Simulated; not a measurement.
# CO2Se (charge +1, doublet): what the fields show

Input

```
crystal:
  periodic: [false, false, false]
  atoms:
    - {symbol: C, position_ang: [-0.690136, -0.101609, 0.434760]}
    - {symbol: O, position_ang: [-1.140547, -0.526772, 1.373504]}
    - {symbol: O, position_ang: [1.401900, -0.492453, -1.761330]}
    - {symbol: Se, position_ang: [0.300601, 0.653344, -1.465233]}
basis:
  gaussian:
    orbitals: def2-TZVPD
total_charge: 1
magnetization:
  spin_polarized: true
  initial_magnetization: 1
hamiltonian:
  xc: {name: PBE0}
output:
  forces: true
  orbitals: {seedname: orbitals}
```

Command:

```sh
dft run input.yaml --threads 1 --pin off --max-ram 2610MiB --events-out events.jsonl --progress --plain --runs-dir runs
```

Geometry: B3LYP/6-31G*.

Theory: isolated molecule in a Gaussian basis; Kohn-Sham density functional theory, functional PBE0.

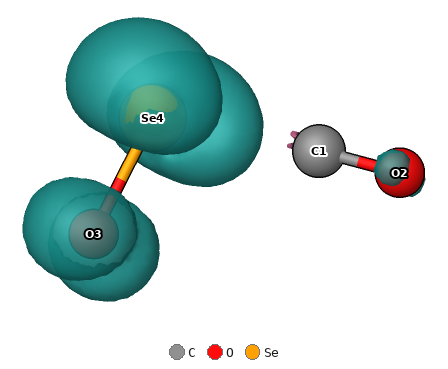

Figure 1. Isosurfaces of the spin density (α minus β) at +0.03 (teal) and −0.03 e/Å³ (pink), seen at a tilt.

### Where is the unpaired spin?

The unpaired spin (1 electron) lies mostly on Se4 (about 0.5) and O3 (about 0.5), in electrons by Hirshfeld's partition.

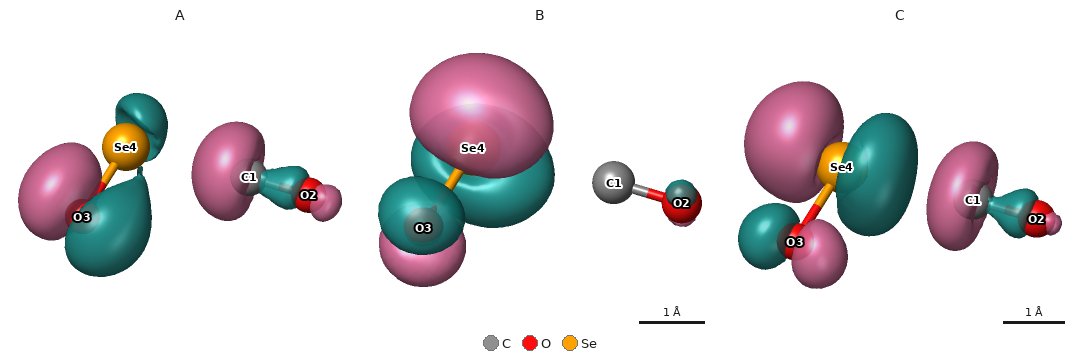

Figure 2. Three frontier orbitals at ±0.15 Å⁻³ᐟ² (teal and pink are the two phases), in no order.

### Which picture is the HOMO−1, the HOMO and the LUMO? All are α orbitals.

A is the HOMO−1 (α) (−16.93 eV). By Hirshfeld shares it lies mainly on O3 (about 60 %), C1 (about 20 %) and Se4 (about 15 %); it is symmetric in the molecular plane (an in-plane orbital: σ, lone-pair or in-plane π type). B is the HOMO (α) (−14.41 eV). It lies mainly on Se4 (about 65 %) and O3 (about 30 %); it changes sign across the molecular plane (π type); π-antibonding (a node) across O3–Se4. C is the LUMO (α) (−10.15 eV). Its weight (Hirshfeld) is mainly on Se4 (about 60 %), C1 (about 20 %) and O3 (about 15 %); it is symmetric in the molecular plane (an in-plane orbital: σ, lone-pair or in-plane π type).

### What is the gap between the highest occupied and lowest empty α orbitals?

4.26 eV between the orbital energies.

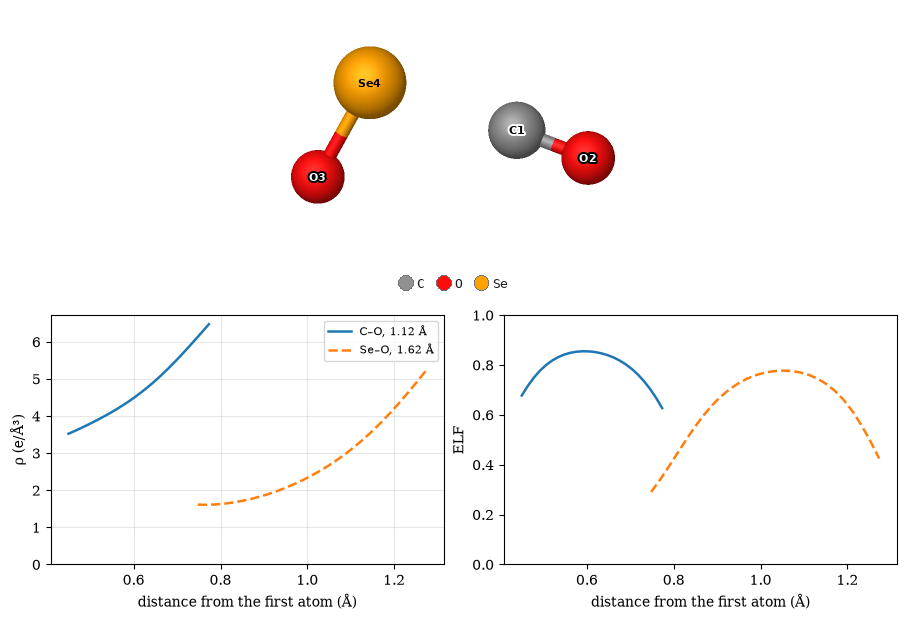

Figure 3. Total electron density and ELF along straight lines between neighbouring atoms. The curves leave out the atomic cores. The structure is drawn too.

### What can be read from the curves?

C–O (1.12 Å): ρ is about 4.2 e/Å³ halfway; the ELF peaks at about 0.85 between the atoms (a short, multiple covalent bond).
Se–O (1.62 Å): ρ is about 1.6 e/Å³ halfway; the ELF peaks at about 0.80 in the valence shell of O, 0.6 Å from its nucleus, and is about 0.45 at the midpoint.

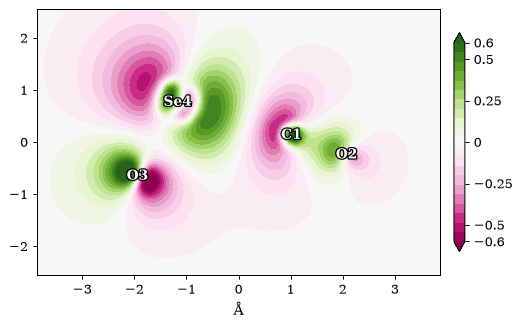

Figure 4. One frontier orbital on the molecular plane (values in Å⁻³ᐟ²; the overall sign is arbitrary).

### Which orbital is it: HOMO (α) or LUMO (α)?

The LUMO (α), at −10.15 eV. It lies mainly on Se4 (about 60 %), C1 (about 20 %) and O3 (about 15 %); it is symmetric in the molecular plane (an in-plane orbital: σ, lone-pair or in-plane π type).

Time and hardware: the run behind this (4 atoms in its input) took 14 s (wall time) on one thread of Arm Neoverse V1. The host was shared, and the program was a development build.
